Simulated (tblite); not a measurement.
**Polarizability calculation of CH$_{3}$NSSi**

- system: CH$_{3}$NSSi, SMILES N#C[SiH2]S
- method: IPEA1-xTB, R-SCC (tblite 0.8.0)

A bond length was changed on purpose from its optimised value.

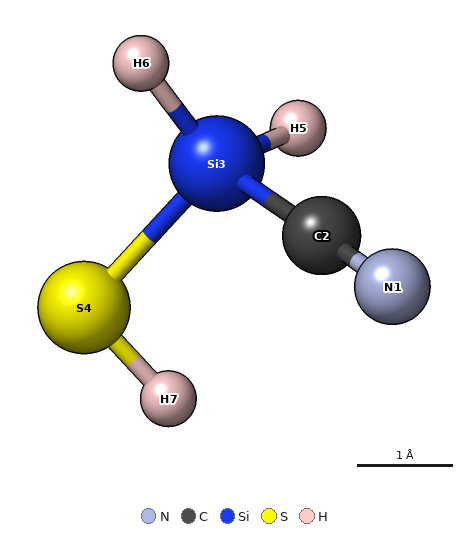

Fig. 1: The input geometry (ball-and-stick view, seen at a tilt; atoms are numbered from 1 in the order of the input). Bond lengths as drawn: C–N 1.26 Å, C–Si 1.87 Å, H–S 1.33 Å, H–Si 1.45 to 1.46 Å and S–Si 2.15 Å.

**Input file (job.py)**
```python
"""IPEA1-xTB finite-field polarizability"""
import json
import numpy as np
from tblite.interface import Calculator
from tblite.library import ffi

symbols = ["N", "C", "Si", "S", "H", "H", "H"]
numbers = np.array([7, 6, 14, 16, 1, 1, 1])
positions = np.array([  # bohr
    [-1.397651, -4.402661, 2.043106],
    [-0.413661, -2.325384, 1.421735],
    [1.007753, 0.744779, 0.421636],
    [-1.713471, 2.608767, -1.945738],
    [3.274423, 0.144129, -1.022285],
    [1.322638, 2.366674, 2.609485],
    [-2.169802, 0.674122, -3.471238],
])

def dipole(field):
    xtb = Calculator("IPEA1-xTB", numbers, positions, charge=0, uhf=0)
    xtb.set("verbosity", 0)
    xtb.set("accuracy", 0.01)
    xtb.add("electric-field", ffi.new("double[3]", list(field)))
    return xtb.singlepoint()

F = 0.0005  # field step, atomic units
wfn = dipole([0.0, 0.0, 0.0])
alpha = np.array([(dipole(F * v).get('dipole') - dipole(-F * v).get('dipole')) / (2 * F) for v in np.eye(3)])
print(f"E = {wfn.get('energy'):.8f} Eh")
print("polarizability tensor (bohr^3)")
for row in alpha:
    print("".join(f"{v:12.4f}" for v in row))
w = np.linalg.eigvalsh((alpha + alpha.T) / 2)
print("principal values", np.round(w, 3), " isotropic %.3f" % w.mean())
out = {k: np.asarray(wfn.get(k)).tolist() for k in ("energy", "gradient", "charges", "dipole", "orbital-energies", "orbital-occupations")}
out.update(symbols=symbols, positions=(positions * 0.529177210903).tolist(), alpha=alpha.tolist())
json.dump(out, open("results.json", "w"))
```

Hardware: 1 thread of Arm Neoverse V2, 24 GiB of memory available, shared host.

Launch command:
```bash
python job.py
```

**What the program printed**
```
E = -13.52972525 Eh
polarizability tensor (bohr^3)
     57.9608      1.6228      7.5354
      1.6227     75.0145    -11.7735
      7.5355    -11.7733     61.0906
principal values [48.54  63.55  81.975]  isotropic 64.689
```

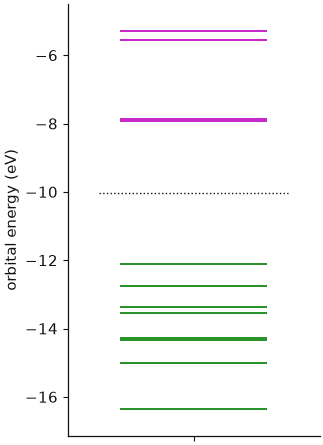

Fig. 2: Orbital energies near the frontier; the dotted line parts filled from empty levels, and levels within 0.02 eV of each other stand side by side. Highest filled −12.12 eV, lowest empty −7.94 eV, 4.18 eV apart.

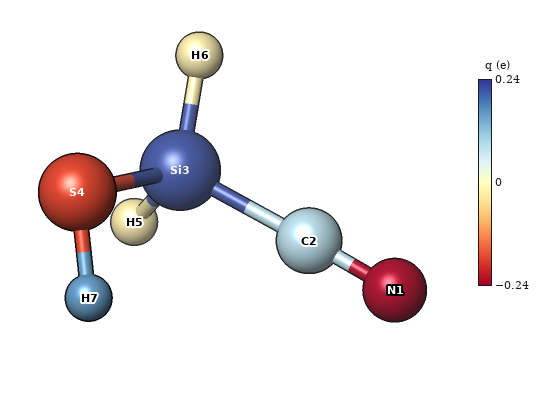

Fig. 3: Mulliken charges, as the colour of each atom (ball-and-stick view, seen at a tilt; atoms are numbered from 1 in the order of the input). By element: N −0.23, C +0.08, Si +0.22, S −0.17 and H −0.03 to +0.15 e.

**Summary**

```csv
quantity,value
outcome,converged
total energy,−13.529725 hartree
basis functions,34
largest force,11.450 eV/Å
HOMO,−12.12 eV
LUMO,−7.94 eV
dipole moment,3.35 D
peak memory,0.11 GiB
```

Cost: the tblite run behind this (7 atoms in its input) needed 0.14 s on one thread of Arm Neoverse V2. The machine was shared with other jobs.
